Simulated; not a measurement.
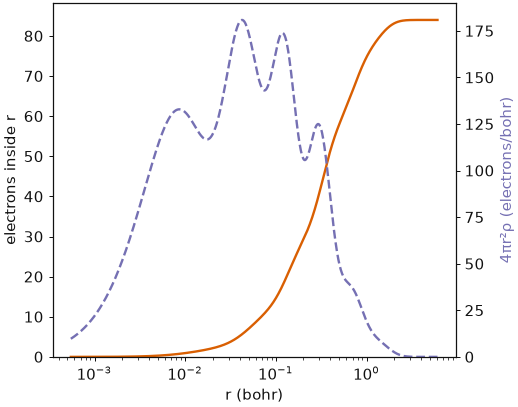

System: the uranium ion U⁸⁺, configuration [Xe] 4f14 5d10 6s2 6p4. The calculation used the in-house radial solver at this level: scalar-relativistic Kohn-Sham, exchange-only PBE, spin-unpolarised, spherical densities, finite nucleus.

The plot shows the number of electrons inside radius r (solid) and the radial density 4πr²ρ (dashed).

> Read the plot.

The count levels off at 84 electrons. Half of them lie within 0.310 bohr, 90 % within 1.05 bohr and 99 % within 2.02 bohr. The radial density has minima at 0.0173, 0.0749 and 0.209 bohr, where the count stands at 1.8, 10.9 and 30.1; these part the shells that the density resolves.

The run behind this took 0.16 s (wall time) on one thread (processor not recorded).
